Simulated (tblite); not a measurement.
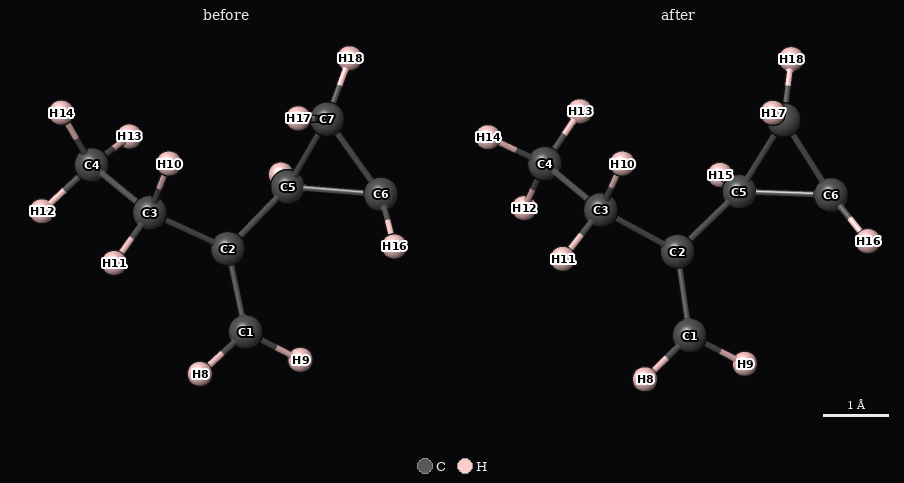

The structure of C7H11 (multiplicity 2) before (left) and after (right) a relaxation, at one scale.

The picture is a ball-and-stick view, seen at a tilt.

The calculation used GFN2-xTB geometry optimisation, gas phase in tblite 0.8.0. 

**Describe what moved and what it gained.**

The largest move after the best rigid fit is that of H12, 0.67 Å. Largest moves by element: H 0.67 Å, C 0.17 Å. Among the contacts that change: C5–C6 1.534 → 1.461 Å, C6–C7 1.505 → 1.464 Å, C3–H10 1.127 → 1.094 Å, C4–H13 1.121 → 1.087 Å. Bond angles that change, for instance: C5–C6–H16 116.0° → 130.5°, C7–C6–H16 120.3° → 129.8°, C2–C5–C6 112.8° → 121.4°. Among other motions, torsion angles change about C3–C4 by about 35°. The energy falls by 59.4 kJ/mol in 111 geometry steps. Cost: 0.52 s on 1 thread of Arm Neoverse V2 (shared host).
